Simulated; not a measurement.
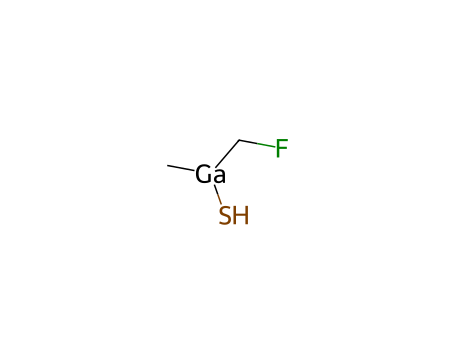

The drawing above gives the connectivity. Computed geometry: PBE0-D4/def2-TZVP optimisation. No frequency run is at hand to confirm it as a minimum.

What does the molecule look like in three dimensions?

Formula C₂H₆FGaS. As SMILES it reads `[CH3][Ga]([SH])[CH2]F`. Among its groups: C–F bond. Coordination: 2 C tetrahedral; 1 Ga trigonal planar; 1 S bent.

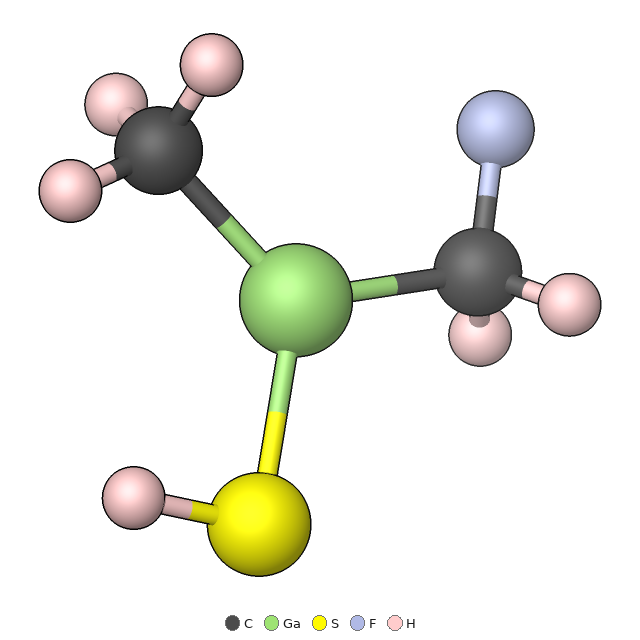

The PBE0-D4/def2-TZVP relaxation behind this (11 atoms in its input) took 32 s on 4 threads of Arm Neoverse V2. The host was shared, so the time is rough. The program was a development build.
